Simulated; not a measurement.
**Molecular dynamics of GeH2OF4 (part 1 of 3)**

The run: molecular dynamics of GeH2OF4. Method and program: RKS PBE0-D4/def2-SVP.

It belongs to a series of runs on one base structure; here: dynamics from the highest image of the converged band. Figures and captions count atoms from 1; the log counts them from 0 in places.

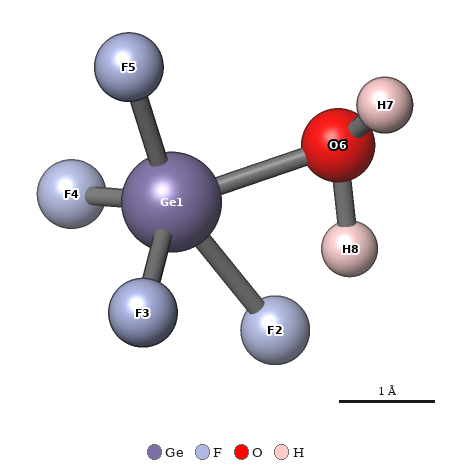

Fig. 1: The structure as given in the input (ball-and-stick view, seen at a tilt; atoms are numbered from 1 in the order of the input). Sticks mark near contacts.

Input:
```yaml
crystal:
  periodic: [false, false, false]
  atoms:
    - { symbol: Ge, position_ang: [-0.308117, 0.075323, -0.137844] }
    - { symbol: F, position_ang: [-0.223468, 0.762634, 1.70968] }
    - { symbol: F, position_ang: [1.166828, -0.73927, 0.150879] }
    - { symbol: F, position_ang: [-0.266777, 1.6706, -0.735848] }
    - { symbol: F, position_ang: [-0.82639, -0.794554, -1.535603] }
    - { symbol: O, position_ang: [-1.825672, -0.405717, 0.851196] }
    - { symbol: H, position_ang: [-2.162153, -1.310948, 0.820156] }
    - { symbol: H, position_ang: [-1.21645, 0.11223, 1.708486] }
basis:
  gaussian: { orbitals: def2-SVP }
hamiltonian:
  xc: pbe0
  dispersion: d4
md:
  timestep: 0.5
  n_steps: 200
  ensemble: nve
  temperature: 100.0
  initial_velocities: maxwell_boltzmann
  seed: 2145
```

Hardware: 4 threads of AMD EPYC (Zen 3), 16 GiB of memory available, shared host.

Run as:
```bash
dft run input.yaml --threads 4 --pin off --max-ram 5120MiB --backend cpu --events-out ev --progress --plain --runs-dir out
```

The program's output:
```
Engine: dft, x86_64-unknown-linux-gnu
Functional definition: PBE0
  parameter a = 0.25
  parameter kappa = 0.804
  parameter beta = 0.06672455060314922
  exchange = (1 - a)*pbe_x(kappa = kappa, mu = beta*pi^2/3) + a*exact_x
  correlation = pbe_c(beta = beta)
1144 factors; integrals over basis functions are off by at most 2.6e-4 eV
mean field evaluation 1: about -69424.8230 eV, gradient 6.7e1 eV
mean field evaluation 2: about -69418.0515 eV, gradient 9.6e1 eV
mean field evaluation 4: about -69431.6778 eV, gradient 2.3e0 eV
mean field evaluation 8: about -69431.7155 eV, gradient 8.3e-2 eV
mean field -69431.71555811 eV, -2551.5684842535 hartree, gradient 4.6e-5 eV, S^2 0.000000; 0 other end points of the search recorded, 0 dependent functions left out
the calculation of the forces begins
reference -69431.71557978 eV, -2551.5684850498 hartree; 39, 39 occupied and 73, 73 virtual orbitals, 1144 factors
md step     0: t =     0.00 fs  T =   100.0 K  F+E_penalty+E_count = -69431.83722023 eV  E_kin = 0.077556 eV  conserved = -69431.75966423 eV  (26 SCF iters)
these checks for a lower state are left out or cut short: starts, cluster_reference, orbital_swaps, neighbouring_geometries, increment
1144 factors; integrals over basis functions are off by at most 2.6e-4 eV
mean field evaluation 16: about -69431.6787 eV, gradient 9.5e-1 eV
mean field -69431.71062224 eV, -2551.5683028635 hartree, gradient 1.7e-5 eV, S^2 0.000000; 0 other end points of the search recorded, 0 dependent functions left out
the calculation of the forces begins
reference -69431.71064386 eV, -2551.5683036582 hartree; 39, 39 occupied and 73, 73 virtual orbitals, 1144 factors
md step     1: t =     0.50 fs  T =    93.9 K  F+E_penalty+E_count = -69431.83226205 eV  E_kin = 0.072797 eV  conserved = -69431.75946475 eV  (30 SCF iters)
[... from here on the SCF iterations and repeated set-up lines of each step are left out, up to the last step ...]
md step     2: t =     1.00 fs  T =    78.8 K  F+E_penalty+E_count = -69431.82021626 eV  E_kin = 0.061107 eV  conserved = -69431.75910954 eV  (31 SCF iters)
md step     3: t =     1.50 fs  T =    61.5 K  F+E_penalty+E_count = -69431.80646933 eV  E_kin = 0.047705 eV  conserved = -69431.75876459 eV  (31 SCF iters)
md step     4: t =     2.00 fs  T =    48.8 K  F+E_penalty+E_count = -69431.79638413 eV  E_kin = 0.037835 eV  conserved = -69431.75854884 eV  (32 SCF iters)
md step     5: t =     2.50 fs  T =    44.9 K  F+E_penalty+E_count = -69431.79336024 eV  E_kin = 0.034839 eV  conserved = -69431.75852089 eV  (24 SCF iters)
md step     6: t =     3.00 fs  T =    50.5 K  F+E_penalty+E_count = -69431.79784029 eV  E_kin = 0.039155 eV  conserved = -69431.75868574 eV  (25 SCF iters)
md step     7: t =     3.50 fs  T =    62.2 K  F+E_penalty+E_count = -69431.80723015 eV  E_kin = 0.048236 eV  conserved = -69431.75899428 eV  (31 SCF iters)
md step     8: t =     4.00 fs  T =    74.0 K  F+E_penalty+E_count = -69431.81673473 eV  E_kin = 0.057399 eV  conserved = -69431.75933616 eV  (31 SCF iters)
md step     9: t =     4.50 fs  T =    79.4 K  F+E_penalty+E_count = -69431.82115651 eV  E_kin = 0.061604 eV  conserved = -69431.75955235 eV  (31 SCF iters)
md step    10: t =     5.00 fs  T =    74.7 K  F+E_penalty+E_count = -69431.81740898 eV  E_kin = 0.057920 eV  conserved = -69431.75948946 eV  (30 SCF iters)
md step    11: t =     5.50 fs  T =    61.4 K  F+E_penalty+E_count = -69431.80676894 eV  E_kin = 0.047648 eV  conserved = -69431.75912071 eV  (31 SCF iters)
md step    12: t =     6.00 fs  T =    47.0 K  F+E_penalty+E_count = -69431.79508841 eV  E_kin = 0.036447 eV  conserved = -69431.75864098 eV  (30 SCF iters)
md step    13: t =     6.50 fs  T =    40.4 K  F+E_penalty+E_count = -69431.78971778 eV  E_kin = 0.031332 eV  conserved = -69431.75838531 eV  (31 SCF iters)
md step    14: t =     7.00 fs  T =    46.4 K  F+E_penalty+E_count = -69431.79451333 eV  E_kin = 0.035958 eV  conserved = -69431.75855564 eV  (30 SCF iters)
md step    15: t =     7.50 fs  T =    61.7 K  F+E_penalty+E_count = -69431.80689018 eV  E_kin = 0.047864 eV  conserved = -69431.75902572 eV  (31 SCF iters)
md step    16: t =     8.00 fs  T =    77.6 K  F+E_penalty+E_count = -69431.81965724 eV  E_kin = 0.060193 eV  conserved = -69431.75946398 eV  (30 SCF iters)
md step    17: t =     8.50 fs  T =    85.5 K  F+E_penalty+E_count = -69431.82592081 eV  E_kin = 0.066301 eV  conserved = -69431.75961986 eV  (26 SCF iters)
md step    18: t =     9.00 fs  T =    81.9 K  F+E_penalty+E_count = -69431.82295715 eV  E_kin = 0.063492 eV  conserved = -69431.75946508 eV  (31 SCF iters)
md step    19: t =     9.50 fs  T =    69.3 K  F+E_penalty+E_count = -69431.81284597 eV  E_kin = 0.053716 eV  conserved = -69431.75912992 eV  (31 SCF iters)
md step    20: t =    10.00 fs  T =    53.9 K  F+E_penalty+E_count = -69431.80060814 eV  E_kin = 0.041828 eV  conserved = -69431.75877984 eV  (31 SCF iters)
md step    21: t =    10.50 fs  T =    42.7 K  F+E_penalty+E_count = -69431.79164753 eV  E_kin = 0.033107 eV  conserved = -69431.75854067 eV  (31 SCF iters)
md step    22: t =    11.00 fs  T =    40.3 K  F+E_penalty+E_count = -69431.78971198 eV  E_kin = 0.031232 eV  conserved = -69431.75847985 eV  (32 SCF iters)
md step    23: t =    11.50 fs  T =    47.9 K  F+E_penalty+E_count = -69431.79575734 eV  E_kin = 0.037145 eV  conserved = -69431.75861194 eV  (32 SCF iters)
md step    24: t =    12.00 fs  T =    62.9 K  F+E_penalty+E_count = -69431.80770198 eV  E_kin = 0.048801 eV  conserved = -69431.75890070 eV  (31 SCF iters)
md step    25: t =    12.50 fs  T =    79.7 K  F+E_penalty+E_count = -69431.82105364 eV  E_kin = 0.061801 eV  conserved = -69431.75925250 eV  (30 SCF iters)
md step    26: t =    13.00 fs  T =    91.5 K  F+E_penalty+E_count = -69431.83046692 eV  E_kin = 0.070950 eV  conserved = -69431.75951712 eV  (31 SCF iters)
md step    27: t =    13.50 fs  T =    93.6 K  F+E_penalty+E_count = -69431.83211928 eV  E_kin = 0.072586 eV  conserved = -69431.75953333 eV  (30 SCF iters)
md step    28: t =    14.00 fs  T =    86.3 K  F+E_penalty+E_count = -69431.82613117 eV  E_kin = 0.066897 eV  conserved = -69431.75923417 eV  (31 SCF iters)
md step    29: t =    14.50 fs  T =    75.6 K  F+E_penalty+E_count = -69431.81739819 eV  E_kin = 0.058636 eV  conserved = -69431.75876211 eV  (30 SCF iters)
md step    30: t =    15.00 fs  T =    70.7 K  F+E_penalty+E_count = -69431.81326083 eV  E_kin = 0.054820 eV  conserved = -69431.75844080 eV  (31 SCF iters)
md step    31: t =    15.50 fs  T =    77.5 K  F+E_penalty+E_count = -69431.81863477 eV  E_kin = 0.060105 eV  conserved = -69431.75852966 eV  (30 SCF iters)
md step    32: t =    16.00 fs  T =    94.4 K  F+E_penalty+E_count = -69431.83222034 eV  E_kin = 0.073245 eV  conserved = -69431.75897500 eV  (31 SCF iters)
md step    33: t =    16.50 fs  T =   113.3 K  F+E_penalty+E_count = -69431.84729228 eV  E_kin = 0.087835 eV  conserved = -69431.75945738 eV  (31 SCF iters)
md step    34: t =    17.00 fs  T =   124.7 K  F+E_penalty+E_count = -69431.85640602 eV  E_kin = 0.096729 eV  conserved = -69431.75967665 eV  (27 SCF iters)
md step    35: t =    17.50 fs  T =   124.3 K  F+E_penalty+E_count = -69431.85596812 eV  E_kin = 0.096417 eV  conserved = -69431.75955109 eV  (31 SCF iters)
md step    36: t =    18.00 fs  T =   114.1 K  F+E_penalty+E_count = -69431.84766106 eV  E_kin = 0.088467 eV  conserved = -69431.75919446 eV  (31 SCF iters)
md step    37: t =    18.50 fs  T =   100.7 K  F+E_penalty+E_count = -69431.83685509 eV  E_kin = 0.078064 eV  conserved = -69431.75879067 eV  (30 SCF iters)
md step    38: t =    19.00 fs  T =    91.9 K  F+E_penalty+E_count = -69431.82979403 eV  E_kin = 0.071297 eV  conserved = -69431.75849715 eV  (31 SCF iters)
md step    39: t =    19.50 fs  T =    93.7 K  F+E_penalty+E_count = -69431.83107267 eV  E_kin = 0.072663 eV  conserved = -69431.75841005 eV  (23 SCF iters)
md step    40: t =    20.00 fs  T =   107.7 K  F+E_penalty+E_count = -69431.84206950 eV  E_kin = 0.083515 eV  conserved = -69431.75855469 eV  (24 SCF iters)
md step    41: t =    20.50 fs  T =   131.0 K  F+E_penalty+E_count = -69431.86050304 eV  E_kin = 0.101611 eV  conserved = -69431.75889167 eV  (31 SCF iters)
md step    42: t =    21.00 fs  T =   157.0 K  F+E_penalty+E_count = -69431.88110213 eV  E_kin = 0.121790 eV  conserved = -69431.75931212 eV  (30 SCF iters)
md step    43: t =    21.50 fs  T =   177.6 K  F+E_penalty+E_count = -69431.89739017 eV  E_kin = 0.137743 eV  conserved = -69431.75964710 eV  (30 SCF iters)
md step    44: t =    22.00 fs  T =   186.5 K  F+E_penalty+E_count = -69431.90436793 eV  E_kin = 0.144654 eV  conserved = -69431.75971405 eV  (31 SCF iters)
md step    45: t =    22.50 fs  T =   182.9 K  F+E_penalty+E_count = -69431.90128204 eV  E_kin = 0.141859 eV  conserved = -69431.75942298 eV  (31 SCF iters)
md step    46: t =    23.00 fs  T =   172.7 K  F+E_penalty+E_count = -69431.89282589 eV  E_kin = 0.133927 eV  conserved = -69431.75889857 eV  (31 SCF iters)
md step    47: t =    23.50 fs  T =   165.8 K  F+E_penalty+E_count = -69431.88707920 eV  E_kin = 0.128609 eV  conserved = -69431.75847000 eV  (31 SCF iters)
md step    48: t =    24.00 fs  T =   170.3 K  F+E_penalty+E_count = -69431.89054406 eV  E_kin = 0.132108 eV  conserved = -69431.75843580 eV  (31 SCF iters)
md step    49: t =    24.50 fs  T =   186.9 K  F+E_penalty+E_count = -69431.90376688 eV  E_kin = 0.144973 eV  conserved = -69431.75879373 eV  (31 SCF iters)
md step    50: t =    25.00 fs  T =   209.0 K  F+E_penalty+E_count = -69431.92136032 eV  E_kin = 0.162108 eV  conserved = -69431.75925234 eV  (31 SCF iters)
md step    51: t =    25.50 fs  T =   227.9 K  F+E_penalty+E_count = -69431.93626420 eV  E_kin = 0.176756 eV  conserved = -69431.75950781 eV  (31 SCF iters)
md step    52: t =    26.00 fs  T =   238.4 K  F+E_penalty+E_count = -69431.94433620 eV  E_kin = 0.184875 eV  conserved = -69431.75946107 eV  (30 SCF iters)
md step    53: t =    26.50 fs  T =   240.9 K  F+E_penalty+E_count = -69431.94603287 eV  E_kin = 0.186824 eV  conserved = -69431.75920873 eV  (26 SCF iters)
md step    54: t =    27.00 fs  T =   240.1 K  F+E_penalty+E_count = -69431.94510790 eV  E_kin = 0.186191 eV  conserved = -69431.75891711 eV  (30 SCF iters)
md step    55: t =    27.50 fs  T =   241.6 K  F+E_penalty+E_count = -69431.94610357 eV  E_kin = 0.187384 eV  conserved = -69431.75871947 eV  (30 SCF iters)
md step    56: t =    28.00 fs  T =   249.5 K  F+E_penalty+E_count = -69431.95220969 eV  E_kin = 0.193526 eV  conserved = -69431.75868366 eV  (31 SCF iters)
md step    57: t =    28.50 fs  T =   264.7 K  F+E_penalty+E_count = -69431.96412609 eV  E_kin = 0.205314 eV  conserved = -69431.75881246 eV  (31 SCF iters)
md step    58: t =    29.00 fs  T =   284.8 K  F+E_penalty+E_count = -69431.97996322 eV  E_kin = 0.220906 eV  conserved = -69431.75905770 eV  (31 SCF iters)
md step    59: t =    29.50 fs  T =   305.2 K  F+E_penalty+E_count = -69431.99600043 eV  E_kin = 0.236671 eV  conserved = -69431.75932973 eV  (30 SCF iters)
md step    60: t =    30.00 fs  T =   320.6 K  F+E_penalty+E_count = -69432.00812861 eV  E_kin = 0.248619 eV  conserved = -69431.75950956 eV  (31 SCF iters)
md step    61: t =    30.50 fs  T =   327.8 K  F+E_penalty+E_count = -69432.01374176 eV  E_kin = 0.254263 eV  conserved = -69431.75947898 eV  (31 SCF iters)
md step    62: t =    31.00 fs  T =   327.9 K  F+E_penalty+E_count = -69432.01352901 eV  E_kin = 0.254337 eV  conserved = -69431.75919231 eV  (31 SCF iters)
md step    63: t =    31.50 fs  T =   326.6 K  F+E_penalty+E_count = -69432.01203627 eV  E_kin = 0.253268 eV  conserved = -69431.75876790 eV  (31 SCF iters)
md step    64: t =    32.00 fs  T =   331.7 K  F+E_penalty+E_count = -69432.01571739 eV  E_kin = 0.257229 eV  conserved = -69431.75848846 eV  (31 SCF iters)
md step    65: t =    32.50 fs  T =   348.2 K  F+E_penalty+E_count = -69432.02868755 eV  E_kin = 0.270085 eV  conserved = -69431.75860280 eV  (30 SCF iters)
md step    66: t =    33.00 fs  T =   374.0 K  F+E_penalty+E_count = -69432.04913781 eV  E_kin = 0.290063 eV  conserved = -69431.75907498 eV  (30 SCF iters)
md step    67: t =    33.50 fs  T =   400.1 K  F+E_penalty+E_count = -69432.06992018 eV  E_kin = 0.310332 eV  conserved = -69431.75958810 eV  (30 SCF iters)
md step    68: t =    34.00 fs  T =   417.0 K  F+E_penalty+E_count = -69432.08320367 eV  E_kin = 0.323382 eV  conserved = -69431.75982143 eV  (30 SCF iters)
md step    69: t =    34.50 fs  T =   419.8 K  F+E_penalty+E_count = -69432.08529609 eV  E_kin = 0.325617 eV  conserved = -69431.75967867 eV  (30 SCF iters)
md step    70: t =    35.00 fs  T =   411.3 K  F+E_penalty+E_count = -69432.07824934 eV  E_kin = 0.318967 eV  conserved = -69431.75928231 eV  (30 SCF iters)
md step    71: t =    35.50 fs  T =   398.8 K  F+E_penalty+E_count = -69432.06813919 eV  E_kin = 0.309303 eV  conserved = -69431.75883619 eV  (27 SCF iters)
md step    72: t =    36.00 fs  T =   391.2 K  F+E_penalty+E_count = -69432.06194462 eV  E_kin = 0.303429 eV  conserved = -69431.75851531 eV  (30 SCF iters)
md step    73: t =    36.50 fs  T =   395.0 K  F+E_penalty+E_count = -69432.06475313 eV  E_kin = 0.306330 eV  conserved = -69431.75842351 eV  (30 SCF iters)
md step    74: t =    37.00 fs  T =   411.9 K  F+E_penalty+E_count = -69432.07804447 eV  E_kin = 0.319452 eV  conserved = -69431.75859226 eV  (30 SCF iters)
md step    75: t =    37.50 fs  T =   438.6 K  F+E_penalty+E_count = -69432.09917056 eV  E_kin = 0.340189 eV  conserved = -69431.75898116 eV  (30 SCF iters)
md step    76: t =    38.00 fs  T =   467.5 K  F+E_penalty+E_count = -69432.12204218 eV  E_kin = 0.362570 eV  conserved = -69431.75947186 eV  (30 SCF iters)
md step    77: t =    38.50 fs  T =   489.0 K  F+E_penalty+E_count = -69432.13908626 eV  E_kin = 0.379218 eV  conserved = -69431.75986834 eV  (30 SCF iters, 3 dispersion substeps)
md step    78: t =    39.00 fs  T =   495.7 K  F+E_penalty+E_count = -69432.14435754 eV  E_kin = 0.384411 eV  conserved = -69431.75994635 eV  (31 SCF iters, 3 dispersion substeps)
md step    79: t =    39.50 fs  T =   486.6 K  F+E_penalty+E_count = -69432.13693796 eV  E_kin = 0.377358 eV  conserved = -69431.75958040 eV  (31 SCF iters, 3 dispersion substeps)
md step    80: t =    40.00 fs  T =   469.0 K  F+E_penalty+E_count = -69432.12265301 eV  E_kin = 0.363752 eV  conserved = -69431.75890105 eV  (30 SCF iters, 3 dispersion substeps)
md step    81: t =    40.50 fs  T =   455.9 K  F+E_penalty+E_count = -69432.11187706 eV  E_kin = 0.353562 eV  conserved = -69431.75831519 eV  (30 SCF iters, 3 dispersion substeps)
md step    82: t =    41.00 fs  T =   457.9 K  F+E_penalty+E_count = -69432.11338703 eV  E_kin = 0.355142 eV  conserved = -69431.75824513 eV  (31 SCF iters, 3 dispersion substeps)
md step    83: t =    41.50 fs  T =   476.3 K  F+E_penalty+E_count = -69432.12819271 eV  E_kin = 0.369436 eV  conserved = -69431.75875658 eV  (30 SCF iters, 3 dispersion substeps)
md step    84: t =    42.00 fs  T =   501.7 K  F+E_penalty+E_count = -69432.14861084 eV  E_kin = 0.389124 eV  conserved = -69431.75948678 eV  (29 SCF iters, 3 dispersion substeps)
md step    85: t =    42.50 fs  T =   520.4 K  F+E_penalty+E_count = -69432.16356816 eV  E_kin = 0.403599 eV  conserved = -69431.75996902 eV  (29 SCF iters, 3 dispersion substeps)
md step    86: t =    43.00 fs  T =   523.0 K  F+E_penalty+E_count = -69432.16556633 eV  E_kin = 0.405588 eV  conserved = -69431.75997843 eV  (29 SCF iters, 3 dispersion substeps)
md step    87: t =    43.50 fs  T =   508.9 K  F+E_penalty+E_count = -69432.15425069 eV  E_kin = 0.394656 eV  conserved = -69431.75959472 eV  (30 SCF iters, 3 dispersion substeps)
md step    88: t =    44.00 fs  T =   485.3 K  F+E_penalty+E_count = -69432.13541746 eV  E_kin = 0.376365 eV  conserved = -69431.75905255 eV  (30 SCF iters, 3 dispersion substeps)
```

Run time: the PBE0-D4/def2-SVP dynamics run behind this (8 atoms in its input) needed 13 min of wall time on 4 threads of AMD EPYC 7R43 (Zen 3). The machine was shared with other jobs. The program was a development build.
